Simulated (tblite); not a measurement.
**Nudged elastic band, with input and output: C$_{4}$H$_{7}$NSe**

C$_{4}$H$_{7}$NSe, SMILES C=CC(=[Se])NC, computed with GFN2-xTB climbing-image nudged elastic band, gas phase (tblite 0.8.0).

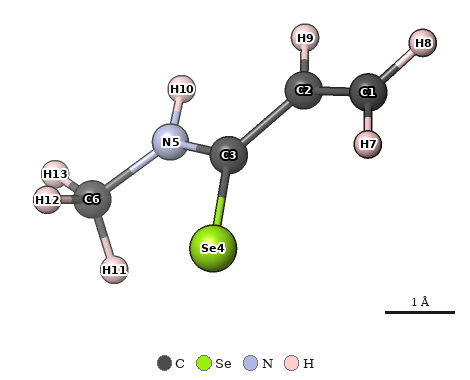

Fig. 1: The structure as given in the input (ball-and-stick view, seen at a tilt; atoms are numbered from 1 in the order of the input). Bond lengths as drawn: C–C 1.33 to 1.45 Å, C–H 1.08 to 1.09 Å, C–N 1.34 to 1.44 Å, C–Se 1.81 Å and H–N 1.01 Å.

### Results in brief

```csv
quantity,value
outcome,converged
forward barrier,0.201 eV
hardware,"1 CPU thread, shared host"
wall time,0.86 s
peak memory,0.19 GiB
```

### Input file
```
{"job": {"xc": "GFN2-xTB", "basis": "xTB", "kind": "neb"}, "charge": 0, "multiplicity": 1}
C      2.615729    -0.174748    -0.174184
C      1.445411     0.244749     0.294574
C      0.154593    -0.184502    -0.212443
Se    -0.029212    -1.361040    -1.569297
N     -0.916020     0.344991     0.387368
C     -2.270313     0.034892     0.015822
H      2.663025    -0.882079    -0.985482
H      3.549079     0.171281     0.233516
H      1.409338     0.957534     1.112516
H     -0.771968     1.002755     1.140148
H     -2.447191     0.308396    -1.027303
H     -2.448877    -1.039086     0.108738
H     -2.957983     0.577343     0.658299
```

The first line tells a small driver script what to run in tblite; the rest is the geometry in Å.

Launch command:
```bash
OMP_NUM_THREADS=1 python <driver script> task.json out
```

### Output
```
image   E - E0 / eV
  0       0.0000
  1       0.0401
  2       0.1412
  3       0.2005
  4       0.1468
  5       0.0549
  6       0.0271
```

Hardware used: one thread of Intel Xeon Platinum 8488C. The machine was shared with other jobs.
